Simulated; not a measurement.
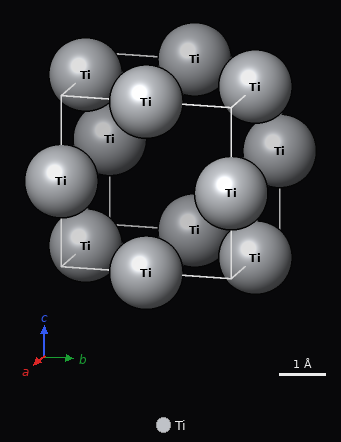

Fig. 1: The structure as given in the input (spheres-only view of the cell of the calculation, seen slightly off an axis).

# Run report: Ti, single-point calculation

System: Ti (Pm-3m, 3 atoms in the cell).
Method: DFT, PBE, plane waves, norm-conserving potentials, spin-orbit coupling.

The structure was made by a generator, so it may or may not be a known phase.

**Input**
```yaml
crystal:
  lattice:
    - [3.9097137994, 0.0, 0.0]
    - [0.0, 3.9097137994, 0.0]
    - [0.0, 0.0, 3.9097137994]
  atoms:
    - { symbol: Ti, position: [0.5, 0.0, 0.0] }
    - { symbol: Ti, position: [0.0, 0.5, 0.0] }
    - { symbol: Ti, position: [0.0, 0.0, 0.5] }
basis:
  ecutwfc: 420
kpoints:
  mp_grid: { grid: [12, 12, 12] }
hamiltonian:
  xc: pbe
  pseudopotentials: { kind: nc }
scf:
  occupations: { method: gaussian, width: 0.1 }
  max_iter: 80
output:
  forces: true
  eigenvalues: true
  stress: true
magnetization:
  spin_polarized: true
  spin_orbit: true
```

Hardware: 1 thread of Intel Xeon (Granite Rapids), 160 GiB of memory available, shared host.

Run as:
```bash
dft run input.yaml --threads 1 --pin off --max-ram 2048MiB --backend cpu --events-out ev --progress --plain --runs-dir out
```

**What the program printed**
```
Error: 2 input errors — fix all and re-run
  1. inconsistent input (magnetization.spin_orbit, magnetization.noncollinear): true requires noncollinear: true — spin–orbit coupling acts on 2-spinor wavefunctions; set both flags
  2. inconsistent input (magnetization.spin_orbit, hamiltonian.pseudopotentials.kind): true requires a fully-relativistic hamiltonian.pseudopotentials.kind (nc_fr or paw_fr), or kind: all_electron without datasets and paw, which then solves Dirac's equation on LAPW. paw_fr resolves this project's PAW files (source: dft) by j as it reads them
```

**Outcome**

- outcome: refused by the program
- space group (tolerance 0.01 Å): Pm-3m (221)

A setting was made wrong on purpose: spin-orbit coupling on scalar files (`magnetization` and `hamiltonian.pseudopotentials`). The program refused the input: “2 input errors — fix all and re-run 1. inconsistent input (magnetization.spin_orbit, magnetization.noncollinear): true requires noncollinear: true — spin–orbit coupling acts on 2-spinor wavefunctions; set both flags 2 …”

Run time: the run behind this (3 atoms in its input) lasted 0.02 s of wall time on one thread of Intel Xeon 6975P-C (Granite Rapids). The machine was shared, so the time is rough. The program was a development build.
